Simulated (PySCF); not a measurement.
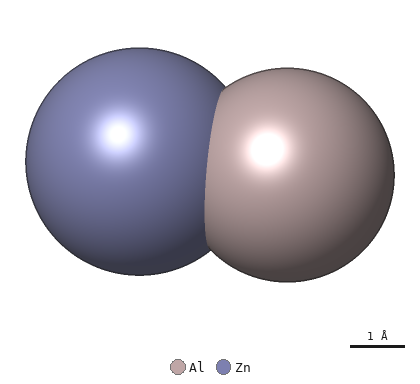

A diatomic species, drawn at its PBE0/3-21G bond length. Charge +1, singlet. Program: PySCF 2.14.0; non-relativistic.

Give the equilibrium distance, the harmonic wavenumber and the dissociation energy to ground-configuration atoms with CCSD/3-21G; M06-L/3-21G; MP2/3-21G; PBE0/3-21G; PBEsol/3-21G; r2SCAN/3-21G.

The species is AlZn⁺.

| level | r_e (Å) | ω_e (cm⁻¹) | D_e (eV) |
| --- | --- | --- | --- |
| CCSD/3-21G | 3.125 | 125 | 0.53 |
| M06-L/3-21G | 2.731 | 179 | 1.50 |
| MP2/3-21G | 3.086 | 134 | 0.65 |
| PBE0/3-21G | 2.824 | 163 | 1.21 |
| PBEsol/3-21G | 2.668 | 179 | 1.58 |
| r2SCAN/3-21G | 2.748 | 174 | 1.38 |
